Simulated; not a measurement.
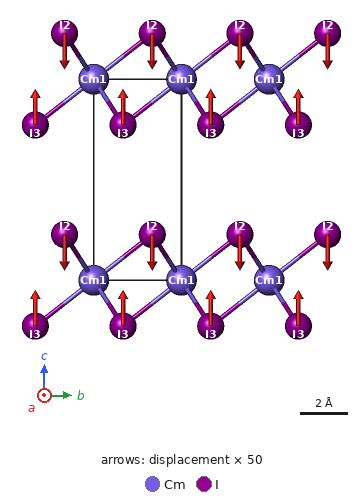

A relaxation of a crystal of CmI₂ (built on the CdI2 type). The starting structure is drawn; red arrows show the displacements, 50 times their true length.

A ball-and-stick model of the cell of the calculation, repeated 1 × 2 × 1 with one cell outlined, seen along the a axis.

Case: volume 47.064 Å^3/atom.

The calculation used DFT PBE, scalar-relativistic, plane waves, PAW. (plane-wave cutoff 420 eV; k-point mesh 10 × 10 × 4; occupations gaussian; smearing width 0.05 eV; collinear spin; cell relaxed at fixed volume; force threshold 0.01 eV/Å; at most 40 steps)

> Atoms of which element are displaced furthest, and by how much?

Iodine: up to 0.031 Å, against 0.000 Å for curium.

> Describe the change and its energy.

Over 2 accepted moves (3 points after the start) the energy falls by 1.3 meV per atom. Largest force component: 0.12 eV/Å at the start, 0.0007 eV/Å at the end. The pressure goes from −0.48 to −0.09 GPa. The SCF was repeated once at an unchanged geometry on a basis and grid sized afresh for the cell, which shifted the energy by less than 0.05 meV per atom at most. The largest moves relative to the cell, 0.031 Å, are those of I2 and I3. I2 goes along −c. Cm stays in place. The drawn cell changes at constant volume: a = b 4.346 → 4.344 Å (0.0 %), c 8.631 → 8.639 Å (+0.1 %). Among the contacts that change: Cm1–I2 3.187 → 3.168 Å. The space group stays P-3m1 (No. 164). The run may lie on a higher electronic state than the lowest, so the end point isn't shown to be the ground-state structure. The run took roughly 4 core-minutes on a shared host.
